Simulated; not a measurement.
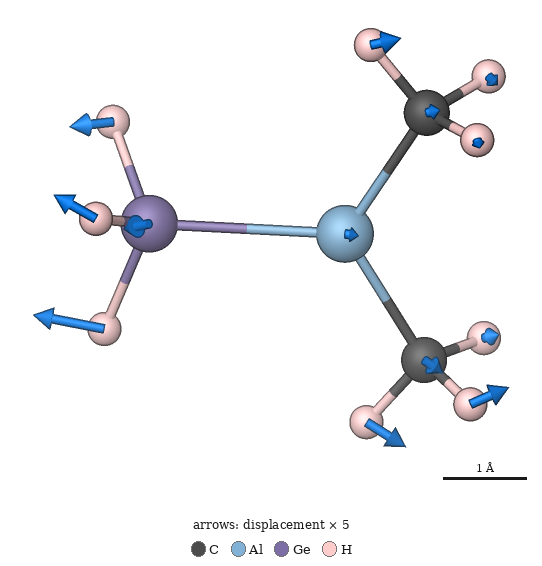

This is a relaxation of C2H9AlGe (coarse preliminary run). The starting structure is drawn; blue arrows show the displacements, 5 times their true length. The two geometries are superimposed by the best rigid fit.

Style: ball-and-stick. Shown at a tilt.

The start comes from a force field.

These are results of RKS PBE-D4/def2-SVP, not measurements. Settings: force threshold 0.03 eV/Å; at most 200 steps.

**Which element moves most?**

Hydrogen: up to 0.18 Å, against 0.09 Å for germanium.

**Describe the change and its energy.**

After 4 geometry steps the energy has fallen by 0.213 eV. Largest force component: 1.8 eV/Å at the start, 0.0084 eV/Å at the end. The largest move after the best rigid fit is that of an H atom, 0.18 Å. By element the largest moves are H 0.18 Å, Ge 0.09 Å, C 0.06 Å, Al 0.04 Å. Near-neighbour distances that change, for instance: Al–Ge 2.391 → 2.492 Å, Ge–H 1.473 → 1.560 Å, Ge–H 1.605 → 1.560 Å, Al–C 1.932 → 1.970 Å. Among the angles between lasting bonds that change: H–Ge–H 111.0° → 104.8°, Al–Ge–H 108.8° → 114.5°, Al–C–H 111.0° → 114.0°.

Timing: a run of the calculation behind this (13 atoms in its input) took 30 s (wall time) on 2 threads of AMD EPYC 7R13. Launch command: `dft run in.yaml --threads 2 --pin off --events-out ev --progress --plain --max-ram 32768MiB --backend cpu`. The host was shared, so the time is rough. The program was a development build.
